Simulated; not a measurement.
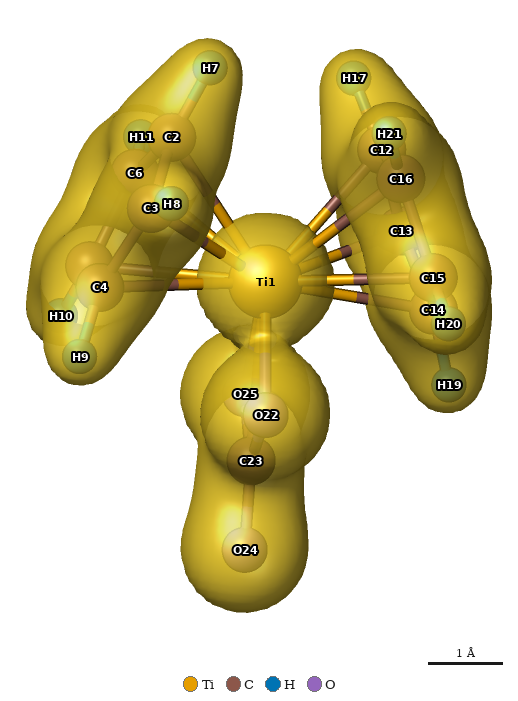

Figure 1: C11H10O3Ti (TiCp2(CO3)) (charge −1, doublet). Isosurface of the total electron density at 0.5 e/Å³ (yellow), seen across its widest extent.

Geometry: r2SCAN-D4/def2-SVP.

The calculation used UKS PBE0-D4/def2-TZVP.

```xyz
25

Ti    0.2686   -0.0037   -0.0036
C    -1.6429    0.0662    1.4395
C    -0.7907    1.1415    1.8158
C     0.3991    0.5737    2.3509
C     0.2884   -0.8335    2.2892
C    -0.9688   -1.1586    1.7132
H    -2.6361    0.1656    1.0007
H    -1.0066    2.2063    1.7148
H     1.2895    1.1283    2.6451
H     1.0822   -1.5414    2.5259
H    -1.3458   -2.1630    1.5127
C    -1.5620   -0.5110   -1.5435
C    -0.3855   -1.1554   -2.0018
C     0.5460   -0.1406   -2.3602
C    -0.0566    1.1223   -2.1245
C    -1.3569    0.8959   -1.6129
H    -2.4555   -1.0094   -1.1645
H    -0.2027   -2.2300   -2.0348
H     1.5759   -0.3064   -2.6755
H     0.4397    2.0875   -2.2266
H    -2.0608    1.6630   -1.2845
O     1.9532    1.0865    0.0266
C     2.7248    0.0009    0.0072
O     3.9473    0.0026    0.0033
O     1.9564   -1.0873   -0.0123
```

What does this surface tell about the bonding?

At this value the surface falls into three separate pieces. It bridges the sampled C–O (1.22 Å), C–C (1.41 Å) and Ti–O (2.01 Å) contacts, where the density stays above the isovalue. It is pinched off along the sampled C–Ti (2.38 Å) contacts. On the grid the lowest density along these lines, outside the cores, is 2.8 e/Å³ (C–O, 1.22 Å), 2 e/Å³ (C–C, 1.41 Å), 0.64 e/Å³ (Ti–O, 2.01 Å) and 0.32 e/Å³ (C–Ti, 2.38 Å).

Timing: the PBE0-D4/def2-TZVP single point behind this (25 atoms in its input) took 7 s of wall time on one NVIDIA H100 GPU, with 2 threads of AMD EPYC 7R13. Launch command: `dft run in.yaml --threads 2 --pin off --events-out ev --progress --plain --max-ram 32768MiB --backend cuda --devices 0, --max-vram 18GiB`. The host and GPU were shared, so the time is rough. The program was a development build.
